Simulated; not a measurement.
## The 1T-HfTe2 monolayer under a gate

Wanted: Fermi level and gate voltage of the 1T-HfTe2 monolayer as it is charged.

Method: plane-wave DFT, PBE-D3(BJ), built-in PAW.

## (1) The structure

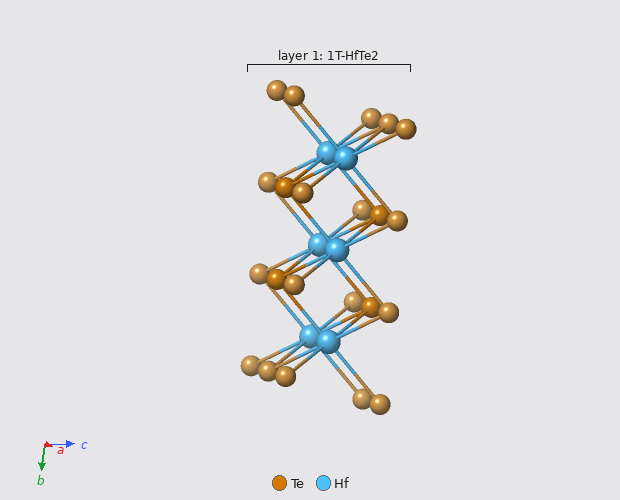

Start, viewed from the side, with the c axis across the page; tellurium orange, hafnium blue. 1×2×1 cells are drawn. Some periodic images of atoms are drawn too.

The cell holds 3 atoms: 2 Te and 1 Hf. Its edges and angles: a = 3.970 Å, b = 3.970 Å, c = 38.593 Å, α = 90.0°, β = 90.0°, γ = 120.0°. Vacuum lies along c.

## (2) Relaxation

The starting cell is a guess, so the in-plane lattice and the atoms are relaxed first, with the slab cut off from its images along the normal.

File input.yaml:

```yaml
crystal:
  lattice:
    - [3.97, 0.0, 0.0]
    - [-1.985, 3.438120853, 0.0]
    - [0.0, 0.0, 38.5931473298]
  atoms:
    - { symbol: Te, position: [0.6666666667, 0.3333333333, 0.4508572429] }
    - { symbol: Hf, position: [0.0, 0.0, 0.5] }
    - { symbol: Te, position: [0.3333333333, 0.6666666667, 0.5491427571] }
  periodic: [true, true, false]
kpoints:
  mp_grid: { grid: [12, 12, 1] }
hamiltonian:
  xc: pbe
  dispersion: d3bj
scf:
  occupations: { method: fermi_dirac, width: 0.05 }
  convergence: { dr2_threshold: 1.0e-09 }
relax:
  f_tol: 0.004
  max_steps: 90
  cell: {}
output:
  write_potential: true
  write_density: true
  volumetric_format: npy
```

Command:

```console
dft run input.yaml --threads 4 --pin off --max-ram 16384MiB --backend cpu --events-out ev --progress --plain --runs-dir out
```

Numbers of over 12 decimals in the logs are rounded to 6 here.

Log:

```text
Warning: relax.cell: scf.convergence.dr2_threshold = 1e-9 eV is looser than the 1.57686496665e-10 eV advised for a relaxation that steers and ends on the stress (1e-10 eV for each atom of the cell: 3, times the square of relax.cell.stress_2d_tol = 0.05 N/m over 13.8 Å (the atoms' height at the walk's start and 5 Å past either face), 3.625e-2 GPa, over a crystal's default 0.05). What an SCF threshold leaves in a stress goes as its square root, and in the free energy as the threshold itself, and one threshold admits the most on a small cell: [figures from the program's tests cut] Set scf.convergence.dr2_threshold to 1.57686496665e-10 eV or tighter. [rest of the remark cut]
Engine: dft, aarch64-unknown-linux-gnu
Pseudopotentials: kind: paw
Pseudopotential: Te, paw, valence charge 16, recommended cutoff 420 eV (normal), Te.paw
Pseudopotential: Hf, paw, valence charge 26, recommended cutoff 420 eV (normal), Hf.paw
Functional definition: PBE
  parameter kappa = 0.804
  parameter beta = 0.066725
  exchange = pbe_x(kappa = kappa, mu = beta*pi^2/3)
  correlation = pbe_c(beta = beta)
Crystal: 3 atoms, lattice volume = 526.771 Å³
Basis set: ecut = 420 eV, 10413 PW (Γ), exchange–correlation on 54×54×540 points (8 copies of the dense FFT grid, shifted against one another)
Bands: 35, of which v1, the nominal top of the filled ones, is band 29 counted from 1 (28 counted from 0)
Symmetry: 12 space group operations
Space group: P-3m1 (ITA 164), of the structure as read, at distance tolerance 8.1e-5 Å
k-points: 19 of 144
Non-local potential: Te, projectors of the file, l = 0: 2, l = 1: 2, l = 2: 2, l = 3: 2
Non-local potential: Hf, projectors of the file, l = 0: 3, l = 1: 2, l = 2: 2, l = 3: 3
PAW form: soft (Blöchl's): semilocal exchange-correlation on the pseudo side does not see the compensation charge
PAW one-centre angular grid: Te, 590 points (default); XC on 64 Gauss nodes
PAW one-centre angular grid: Hf, 590 points (default); XC on 64 Gauss nodes
Initial density: superposition of atomic densities (neutral atoms: chi_scale 0, normalization atom), corrected by the library's trained network
Initial wavefunctions: pseudopotential atomic-orbital guess
Functional: x = pbe(κ = 0.804, μ = 0.219515), c = pbe(β = 0.066725)
SCF iter   1: F=—  HF=-29684.474458 eV  |F-HF|=—  |Δ(HF+E_count)|=         —  Δρ=8.02e-4  dr2=1.40e-2  ethr=1.77e-3  ⟨swp⟩=14.2  Hψ=3948  notcnv=0  defer=4
preconditioner: auto → LDOS  [insulator: Δε(μ)=0.117 eV  Ē_g=11.196 eV  σ=0.050 eV  W_gap=0.50  n_scr=52 (ndim 8)  ℏωp=8.9 eV  f_vac=0.798  D(μ)=0.87/eV (n_scr^D=6)  ε∞_Penn≈1.6  β→1.0]
SCF iter   2: F=—  HF=-29684.480090 eV  |F-HF|=—  |Δ(HF+E_count)|=   5.63e-3  Δρ=1.13e-3  dr2=4.75e-2  ethr=2.42e-5  ⟨swp⟩=3.9  Hψ=1802  notcnv=0  defer=16
SCF iter   3: F=—  HF=-29684.472840 eV  |F-HF|=—  |Δ(HF+E_count)|=   7.25e-3  Δρ=1.58e-4  dr2=4.20e-4  ethr=2.42e-5  ⟨swp⟩=3.0  Hψ=1409  notcnv=0  defer=16
SCF iter   4: F=—  HF=-29684.472790 eV  |F-HF|=—  |Δ(HF+E_count)|=   5.03e-5  Δρ=4.62e-5  dr2=1.97e-5  ethr=7.24e-7  ⟨swp⟩=3.8  Hψ=1388  notcnv=0  defer=16
SCF iter   5: F=—  HF=-29684.472796 eV  |F-HF|=—  |Δ(HF+E_count)|=   6.58e-6  Δρ=1.91e-5  dr2=2.59e-6  ethr=3.39e-8  ⟨swp⟩=3.0  Hψ=1485  notcnv=0  defer=16
SCF iter   6: F=—  HF=-29684.472814 eV  |F-HF|=—  |Δ(HF+E_count)|=   1.84e-5  Δρ=5.15e-6  dr2=2.91e-7  ethr=4.46e-9  ⟨swp⟩=2.5  Hψ=1266  notcnv=0  defer=16
SCF iter   7: F=—  HF=-29684.472815 eV  |F-HF|=—  |Δ(HF+E_count)|=   1.18e-7  Δρ=1.81e-6  dr2=3.09e-8  ethr=5.01e-10  ⟨swp⟩=2.9  Hψ=1568  notcnv=0  defer=16
SCF iter   8: F=-29684.472815 eV  HF=-29684.472815 eV  |F-HF|=1.71e-8  |Δ(HF+E_count)|=   1.17e-7  Δρ=3.33e-7  dr2=2.97e-10  ethr=1.72e-12  ⟨swp⟩=11.7  Hψ=5809  notcnv=0
SCF 1 converged in 8 iterations: F = -29684.472815 eV  dr2 = 2.97e-10
  greatest PAW one-centre occupation: 0.998 electrons in one spin orbital (limit 2), on the Hf atom at site 1 (counted from 0), in its partial waves of l = 3
relax step   1: F+E_penalty+E_count = -29684.47281474 eV  Δ(F+E_penalty+E_count) = +0.000e0 eV  max|allowed force component| = 1.095e0 eV/Å  Δτ_max = 0.0000 Å  P = -2.978 N/m  Ω = 526.771 Å³  fix = [c, alpha, beta]  reactions: c +0.000 N/m  (8 SCF iters, accepted)
Crystal: 3 atoms, lattice volume = 521.403 Å³
Basis set: ecut = 420 eV, 10329 PW (Γ), exchange–correlation on 54×54×540 points (8 copies of the dense FFT grid, shifted against one another)
Initial density: handed on by an earlier stage of this run
Initial wavefunctions: those handed on with the density
iter 1 solved again at ethr=4.35e-4 eV; its pass at ethr=3.10e-3 eV (dr2=2.52e-1 eV) is discarded
SCF iter   1: F=—  HF=-29684.617192 eV  |F-HF|=—  |Δ(HF+E_count)|=         —  Δρ=4.03e-3  dr2=2.55e-1  ethr=4.35e-4  ⟨swp⟩=2.2  Hψ=4492  notcnv=0
preconditioner: auto → LDOS  [metal: Δε(μ)=0.049 eV  Ē_g=11.503 eV  σ=0.050 eV  W_gap=0.23  n_scr=52 (ndim 8)  ℏωp=8.9 eV  f_vac=0.809  D(μ)=1.05/eV (n_scr^D=6)  β→1.0]
SCF iter   2: F=—  HF=-29684.612248 eV  |F-HF|=—  |Δ(HF+E_count)|=   4.94e-3  Δρ=2.78e-3  dr2=2.22e-1  ethr=4.35e-4  ⟨swp⟩=5.1  Hψ=1320  notcnv=0  defer=2
SCF iter   3: F=—  HF=-29684.577304 eV  |F-HF|=—  |Δ(HF+E_count)|=   3.49e-2  Δρ=6.27e-4  dr2=6.91e-3  ethr=3.83e-4  ⟨swp⟩=4.3  Hψ=1288  notcnv=0  defer=4
SCF iter   4: F=—  HF=-29684.575685 eV  |F-HF|=—  |Δ(HF+E_count)|=   1.62e-3  Δρ=1.44e-4  dr2=7.64e-5  ethr=1.19e-5  ⟨swp⟩=3.5  Hψ=1491  notcnv=0  defer=6
SCF iter   5: F=—  HF=-29684.575779 eV  |F-HF|=—  |Δ(HF+E_count)|=   9.45e-5  Δρ=5.25e-5  dr2=1.32e-5  ethr=1.32e-7  ⟨swp⟩=3.1  Hψ=1498  notcnv=0  defer=6
SCF iter   6: F=—  HF=-29684.575780 eV  |F-HF|=—  |Δ(HF+E_count)|=   1.12e-6  Δρ=1.90e-5  dr2=9.63e-7  ethr=2.27e-8  ⟨swp⟩=3.0  Hψ=1488  notcnv=0  defer=6
SCF iter   7: F=—  HF=-29684.575801 eV  |F-HF|=—  |Δ(HF+E_count)|=   2.10e-5  Δρ=5.98e-6  dr2=8.78e-8  ethr=1.66e-9  ⟨swp⟩=3.0  Hψ=1299  notcnv=0  defer=6
SCF iter   8: F=—  HF=-29684.575802 eV  |F-HF|=—  |Δ(HF+E_count)|=   6.84e-7  Δρ=1.27e-6  dr2=6.17e-9  ethr=1.51e-10  ⟨swp⟩=2.8  Hψ=1278  notcnv=0  defer=6
SCF iter   9: F=-29684.575802 eV  HF=-29684.575802 eV  |F-HF|=4.53e-9  |Δ(HF+E_count)|=   5.03e-8  Δρ=1.79e-7  dr2=8.16e-11  ethr=1.72e-12  ⟨swp⟩=12.3  Hψ=5054  notcnv=0
SCF 2 converged in 9 iterations: F = -29684.575802 eV  dr2 = 8.16e-11
  greatest PAW one-centre occupation: 0.998 electrons in one spin orbital (limit 2), on the Hf atom at site 1 (counted from 0), in its partial waves of l = 0
relax step   2: F+E_penalty+E_count = -29684.57580203 eV  Δ(F+E_penalty+E_count) = -1.030e-1 eV  max|allowed force component| = 7.060e-1 eV/Å  Δτ_max = 0.1986 Å  P = +1.133 N/m  Ω = 521.403 Å³  energy of the carried Pulay correction = +1.595e-4 eV  fix = [c, alpha, beta]  reactions: c +0.000 N/m  (9 SCF iters, accepted)
Crystal: 3 atoms, lattice volume = 518.813 Å³
Basis set: ecut = 420 eV, 10257 PW (Γ), exchange–correlation on 54×54×540 points (8 copies of the dense FFT grid, shifted against one another)
iter 1 solved again at ethr=7.74e-5 eV; its pass at ethr=3.10e-3 eV (dr2=4.49e-2 eV) is discarded
SCF iter   1: F=—  HF=-29684.634552 eV  |F-HF|=—  |Δ(HF+E_count)|=         —  Δρ=1.59e-3  dr2=3.28e-2  ethr=7.74e-5  ⟨swp⟩=2.7  Hψ=3808  notcnv=0
preconditioner: auto → LDOS  [metal: Δε(μ)=0.032 eV  Ē_g=11.357 eV  σ=0.050 eV  W_gap=0.16  n_scr=52 (ndim 8)  ℏωp=8.9 eV  f_vac=0.802  D(μ)=1.09/eV (n_scr^D=6)  β→1.0]
SCF iter   2: F=—  HF=-29684.633762 eV  |F-HF|=—  |Δ(HF+E_count)|=   7.91e-4  Δρ=9.76e-4  dr2=2.98e-2  ethr=5.66e-5  ⟨swp⟩=4.0  Hψ=1117  notcnv=0
SCF iter   3: F=—  HF=-29684.629982 eV  |F-HF|=—  |Δ(HF+E_count)|=   3.78e-3  Δρ=2.95e-4  dr2=1.54e-3  ethr=5.14e-5  ⟨swp⟩=3.3  Hψ=1103  notcnv=0
SCF iter   4: F=—  HF=-29684.629706 eV  |F-HF|=—  |Δ(HF+E_count)|=   2.76e-4  Δρ=7.91e-5  dr2=3.53e-5  ethr=2.65e-6  ⟨swp⟩=3.6  Hψ=1466  notcnv=0
SCF iter   5: F=—  HF=-29684.629742 eV  |F-HF|=—  |Δ(HF+E_count)|=   3.56e-5  Δρ=2.55e-5  dr2=3.70e-6  ethr=6.08e-8  ⟨swp⟩=3.1  Hψ=1402  notcnv=0
SCF iter   6: F=—  HF=-29684.629761 eV  |F-HF|=—  |Δ(HF+E_count)|=   1.94e-5  Δρ=1.21e-5  dr2=4.46e-7  ethr=6.37e-9  ⟨swp⟩=3.1  Hψ=1482  notcnv=0
SCF iter   7: F=—  HF=-29684.629763 eV  |F-HF|=—  |Δ(HF+E_count)|=   1.73e-6  Δρ=3.13e-6  dr2=3.31e-8  ethr=7.69e-10  ⟨swp⟩=3.0  Hψ=1425  notcnv=0
SCF iter   8: F=—  HF=-29684.629763 eV  |F-HF|=—  |Δ(HF+E_count)|=   2.14e-7  Δρ=7.25e-7  dr2=2.13e-9  ethr=5.70e-11  ⟨swp⟩=3.6  Hψ=1503  notcnv=0
SCF iter   9: F=-29684.629763 eV  HF=-29684.629763 eV  |F-HF|=1.68e-9  |Δ(HF+E_count)|=   2.36e-8  Δρ=1.10e-7  dr2=3.76e-11  ethr=1.72e-12  ⟨swp⟩=11.7  Hψ=4848  notcnv=0
SCF 3 converged in 9 iterations: F = -29684.629763 eV  dr2 = 3.76e-11
relax step   3: F+E_penalty+E_count = -29684.62976298 eV  Δ(F+E_penalty+E_count) = -5.396e-2 eV  max|allowed force component| = 4.913e-2 eV/Å  Δτ_max = 0.0854 Å  P = -0.519 N/m  Ω = 518.813 Å³  energy of the carried Pulay correction = +2.370e-4 eV  fix = [c, alpha, beta]  reactions: c -0.000 N/m  (9 SCF iters, accepted)
[...]
relax step   4: F+E_penalty+E_count = -29684.63224897 eV  Δ(F+E_penalty+E_count) = -2.486e-3 eV  max|allowed force component| = 9.978e-3 eV/Å  Δτ_max = 0.0031 Å  P = -0.255 N/m  Ω = 514.753 Å³  energy of the carried Pulay correction = +3.593e-4 eV  fix = [c, alpha, beta]  reactions: c -0.000 N/m  (7 SCF iters, accepted)
[...]
relax step   5: F+E_penalty+E_count = -29684.63335183 eV  Δ(F+E_penalty+E_count) = -1.103e-3 eV  max|allowed force component| = 2.014e-3 eV/Å  Δτ_max = 0.0080 Å  P = +0.018 N/m  Ω = 509.592 Å³  energy of the carried Pulay correction = +5.162e-4 eV  fix = [c, alpha, beta]  reactions: c +0.000 N/m  (8 SCF iters, accepted)
Initial wavefunctions: pseudopotential atomic-orbital guess (no wavefunctions were taken with the density)
iter 1 solved again at ethr=1.80e-7 eV; its pass at ethr=3.10e-3 eV (dr2=1.05e-4 eV) is discarded
SCF iter   1: F=—  HF=-29684.632760 eV  |F-HF|=—  |Δ(HF+E_count)|=         —  Δρ=1.39e-5  dr2=1.38e-7  ethr=1.80e-7  ⟨swp⟩=6.8  Hψ=6761  notcnv=0
preconditioner: auto → LDOS  [metal: Δε(μ)=0.101 eV  Ē_g=11.386 eV  σ=0.050 eV  W_gap=0.45  n_scr=52 (ndim 8)  ℏωp=9.0 eV  f_vac=0.802  D(μ)=0.94/eV (n_scr^D=6)  β→1.0]
SCF iter   2: F=—  HF=-29684.632803 eV  |F-HF|=—  |Δ(HF+E_count)|=   4.27e-5  Δρ=1.21e-5  dr2=6.33e-7  ethr=2.38e-10  ⟨swp⟩=4.9  Hψ=2197  notcnv=0
SCF iter   3: F=—  HF=-29684.632801 eV  |F-HF|=—  |Δ(HF+E_count)|=   1.16e-6  Δρ=3.90e-6  dr2=1.38e-7  ethr=2.38e-10  ⟨swp⟩=3.4  Hψ=1545  notcnv=0
SCF iter   4: F=—  HF=-29684.632801 eV  |F-HF|=—  |Δ(HF+E_count)|=   5.85e-9  Δρ=6.83e-7  dr2=7.98e-9  ethr=2.37e-10  ⟨swp⟩=2.9  Hψ=1450  notcnv=0
SCF iter   5: F=-29684.632801 eV  HF=-29684.632801 eV  |F-HF|=1.68e-9  |Δ(HF+E_count)|=  9.93e-10  Δρ=1.69e-7  dr2=1.56e-10  ethr=1.72e-12  ⟨swp⟩=13.9  Hψ=6212  notcnv=0
SCF 6 converged in 5 iterations: F = -29684.632801 eV  dr2 = 1.56e-10
relax step   6: F+E_penalty+E_count = -29684.63280142 eV  Δ(F+E_penalty+E_count) = +5.504e-4 eV  max|allowed force component| = 2.142e-3 eV/Å  Δτ_max = 0.0000 Å  P = +0.019 N/m  Ω = 509.592 Å³  fix = [c, alpha, beta]  reactions: c +0.000 N/m  stress off target by 1.86e-2 N/m on what of the cell is left free  SCF on the basis re-selected at this cell (its energy is not comparable with the rows above)  (5 SCF iters)
basis re-selected at this cell: Δ(F+E_penalty+E_count) = +5.504e-4 eV, ΔP = +0.001 N/m vs the last step (what re-selecting the basis moved, of the pressure what is left beyond the Pulay correction that the steps carried, after the strain that the cell walked since its last selection, with what the two solves' SCF thresholds leave and, on support functions, any second-order correction that the steps lacked; it is no m [...]
SCF converged after 5 iterations
Free energy (F): -29684.632801 eV
Harris-Foulkes:  -29684.632801 eV  (|F-HF|=1.68e-9)
Internal energy: -29684.625467 eV  (E = F + TS)
E sigma→0 (E₀):  -29684.629134 eV
Entropy (-TS):   -0.007335 eV (-2.445 meV/atom)
Fermi energy:    -4.687090 eV
--- Per-component energies (eV) ---
  E_band       = -1567.534811
  E_kinetic    = 782.040311
  E_local      = -193201.636950  (includes V_loc(G=0)·N_el)
  E_nonlocal   = -1864.450175
  E_hartree    = 96262.521923
  E_xc         = -547.815660
  E_vxc        = -473.424178  (∫ρ·V_xc dr)
  E_paw        = -16251.669477  (= ΣΔE_a)
  E_vpaw       = 664.895262  (= ΣTr[D̂ρ^β])
  E_aug_tail   = -0.000393  (compensation charges beyond the density's cutoff)
  E_ewald      = 85137.297169
  E_disp       = -0.912215  (pairwise vdW)
  E_smearing   = -0.007335  (= −TS)
  E_closure    = 0.000000  (closes the sum)
  Σ components = -29684.632801   (vs F -29684.632801, Δ=0.00e0)
--- Forces (eV/Å), atoms counted from 1 ---
  atom   1  Te    -0.00000000    -0.00000000    -0.00214248
  atom   2  Hf     0.00000000    -0.00000000     0.00000000
  atom   3  Te    -0.00000000     0.00000000     0.00214248
  max |Σ_I F_I| component: 2.31e-18 eV/Å
--- 2D stress c σ (N/m, compression-positive) ---
        0.018639      -0.000000       0.000000
        0.000000       0.018639       0.000000
        0.000000       0.000000       0.000000
  P = ½ c Tr σ = 0.0186 N/m
--- Band table (eV; the first three rows and the last of 19) ---
  k-point 0: bands = [... 25 lower, -6.6263, -6.2433, -4.2094, -4.2094, -3.7560, -3.6969, -3.6969, -0.8720, ... 2 higher]
  k-point 1: bands = [... 25 lower, -6.6051, -5.9675, -5.0449, -4.6145, -3.7921, -3.2958, -3.2925, -1.0000, ... 2 higher]
  k-point 2: bands = [... 25 lower, -6.5669, -6.2696, -5.7713, -5.1108, -3.9964, -2.9388, -2.8269, -1.4445, ... 2 higher]
  k-point 18: bands = [... 25 lower, -8.3862, -7.2860, -6.9306, -6.9306, -3.0008, -2.6067, -2.6067, -0.7840, ... 2 higher]
  the weakly bound empty levels are not read free of the cell's end (no_gap_told)
--- Relaxed structure (5 steps of the walk, 5 accepted, 1 SCFs on fresh bases) ---
  F+E_penalty+E_count = -29684.63280142 eV   max|allowed force component| = 2.142e-3 eV/Å   (the final SCF, on the basis selected at the relaxed cell)
  cell:  # Å, volume = 509.5924 Å³
    - [3.904731, 0.0, 0]
    - [-1.952365, 3.381596, 0]
    - [0, 0, 38.5931473298]
  atoms:
    - { symbol: Te, position: [0.666667, 0.333333, 0.453503] }
    - { symbol: Hf, position: [0, 0, 0.500000] }
    - { symbol: Te, position: [0.333333, 0.666667, 0.546497] }
```

It took 36 s on 4 threads of Arm Neoverse V1, shared host; peak memory 1 GiB.

The steps of the relaxation:

| step | energy less that of the first step (eV) | largest force component (eV/Å) | volume (Å³) |
| --- | --- | --- | --- |
| 1 | 0.0000 | 1.0946 | 526.77 |
| 2 | -0.1030 | 0.7060 | 521.40 |
| 3 | -0.1569 | 0.0491 | 518.81 |
| 4 | -0.1594 | 0.0100 | 514.75 |
| 5 | -0.1605 | 0.0020 | 509.59 |
| 6* | -0.1600 | 0.0021 | 509.59 |

Relaxation steps marked * repeat the geometry before them on a plane-wave basis chosen anew for their cell, so energy and pressure can jump there.

Forces are held to the 12 operations that the run works with; a distortion that breaks them can't arise in this run.

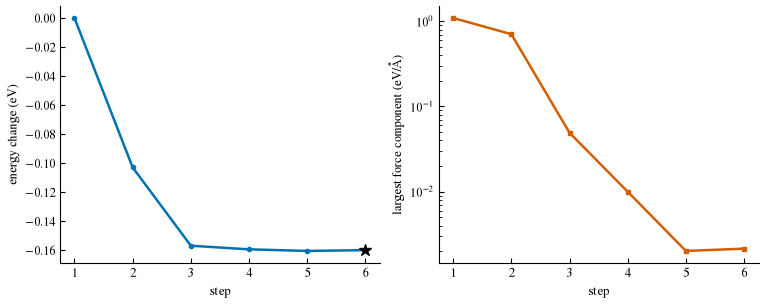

Energy and largest force along the relaxation. Stars mark steps on a basis chosen anew.

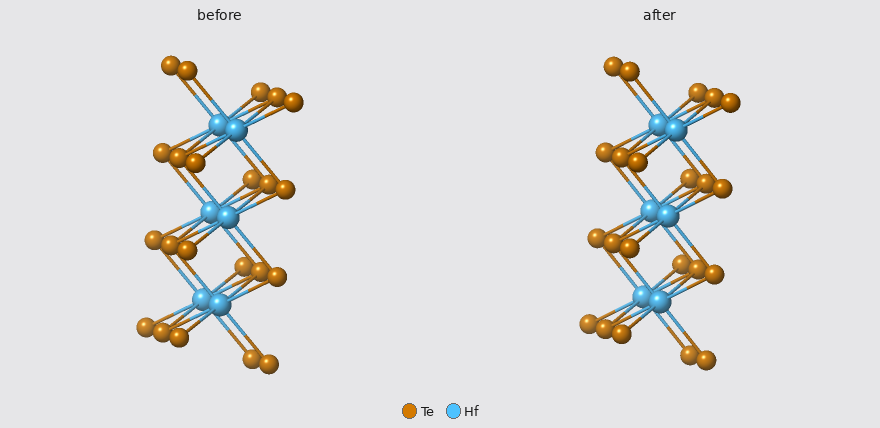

The structure before and after the relaxation, drawn at the same scale.

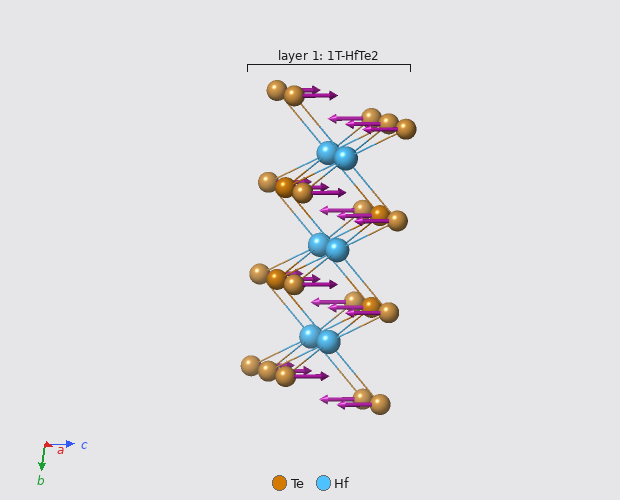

Displacements in the relaxation, exaggerated, measured against the changing cell; the longest in the cell stands for 0.10 Å. 1×2×1 cells are drawn. Some periodic images of atoms are drawn too.

| cell as run | before | after | change |
| --- | --- | --- | --- |
| a (Å) | 3.970 | 3.905 | -1.6 % |
| b (Å) | 3.970 | 3.905 | -1.6 % |

The atoms that moved most (Å, along periodic axes as changes of fractional coordinates times the final cell, across vacuum about the mean position):

| atom | dx | dy | dz | length |
| --- | --- | --- | --- | --- |
| Te1 | 0.000 | 0.000 | 0.102 | 0.102 |
| Te3 | 0.000 | 0.000 | -0.102 | 0.102 |

Final coordinates:

```xyz
3
Lattice="3.9047 0.0000 0.0000 -1.9524 3.3816 0.0000 0.0000 0.0000 38.5931" Properties=species:S:1:pos:R:3
Te    1.9524    1.1272   17.5021
Hf    0.0000    0.0000   19.2966
Te    0.0000    2.2544   21.0910
```

Numbers from this step:

- energy at zero smearing: -29684.6291 eV

The lattice constant a goes from 3.970 to 3.905 Å.

(Continued in part 2 of 3.)

[Logs are printed without paths, hosts, clocks, repeated set-up lines and the standing remarks that a program may print on its own settings, such as how far it seeks lower states.]

[Hosts, paths, dates, database ids (printed as entryN), source tags and the programs' standing remarks are cut or masked in the printed files.]

[Maps of the electrostatic potential energy from the program leave out the sawtooth potential of an applied field or a dipole correction, so their vacuum need not be flat; planar profiles and work functions include it.]
